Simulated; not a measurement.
# H_i in C: formation energy and charge states

An H interstitial, placed in a void with 10 neighbours (H_i) in C (Fd3̄m), in a supercell of 128 atoms. The energies are PBEsol results of an electronic-structure code. Formation energies are given with chemical potentials of the pure elements. The solid line is the lowest formation energy, dotted lines continue each charge state, and the slope is the charge.

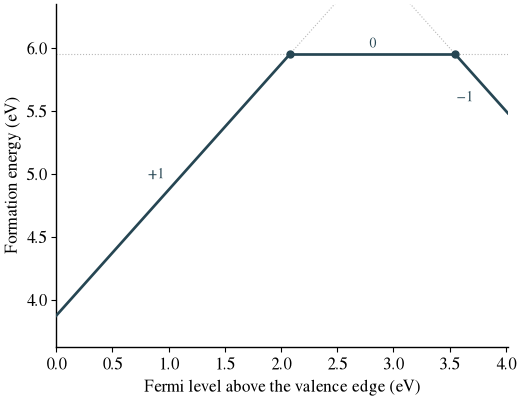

**Which charge state is the lowest with the Fermi level 1.6 eV above the valence edge, and what does the defect cost there?** +1, at 5.47 eV.

**Where is the level ε(+1/0)?** 2.08 eV above the valence edge, which is 1.94 eV below the conduction edge.

Charge states from +1 to −1 were run. Only this site was run; in some charge states another one may be lower. Charged states carry corrections for the periodic images and the potential's zero, of up to 0.42 eV. PBEsol gives a gap of 4.02 eV, probably less than the measured one, and it can misplace deep levels by an eV or more. The chemical potential of H is that of the pure element; where a compound with the host's elements holds it more firmly, the true limit is lower, which raises all these energies alike and leaves the levels alone.

Values given without a source come from calculations.

Wall times in the study that this comes from, which may hold more runs than are used here:

| run | level | formula | atoms | charge | k-mesh | cutoff | hardware | runs | wall time |
| --- | --- | --- | --- | --- | --- | --- | --- | --- | --- |
| relaxation of atoms | PBEsol | HC128 | 129 | -1 | 1×1×1 | 420 eV | 8 threads of Arm Neoverse V2, overloaded host | 1 | 2.2 min |
| relaxation of atoms | PBEsol, spin-polarised | HC128 | 129 | 0 | 1×1×1 | 420 eV | 8 threads of Arm Neoverse V2, shared host | 1 | 2.7 min |
| relaxation of atoms | PBEsol | HC128 | 129 | +1 | 1×1×1 | 420 eV | 8 threads of Arm Neoverse V2, shared host | 1 | 3.2 min |
| relaxation of atoms and bands | PBEsol | C | 2 | 0 | 4×4×4 | 420 eV | 8 threads of Arm Neoverse V2, shared host | 1 | 1.6 s |
| SCF, from a saved state | PBEsol | HC128 | 129 | -1 | 2×2×2 | 420 eV | 8 threads of Arm Neoverse V2, shared host | 1 | 76 s |
| SCF, from a saved state | PBEsol, spin-polarised | HC128 | 129 | 0 | 2×2×2 | 420 eV | 8 threads of Arm Neoverse V2, shared host | 2 | 2.4 to 2.5 min each |
| SCF and fields at the nuclei, from a saved state | PBEsol, spin-polarised | HC128 | 129 | 0 | 2×2×2 | 420 eV | 8 threads of Arm Neoverse V2, shared host | 1 | 2.8 min |
| SCF, from a saved state | PBEsol | HC128 | 129 | +1 | 2×2×2 | 420 eV | 8 threads of Arm Neoverse V2, shared host | 1 | 70 s |
| SCF and bands | PBEsol | C | 2 | 0 | 8×8×8 | 420 eV | 8 threads of Arm Neoverse V2, shared host | 1 | 1.1 s |
| place-levels (post-processing) | PBEsol | HC128 | 129 | 0 | – | – | 8 threads of Arm Neoverse V2, shared host | 1 | 0.52 s |

Each time is that of one step. Some steps read the files of earlier runs, which need not all be listed here.
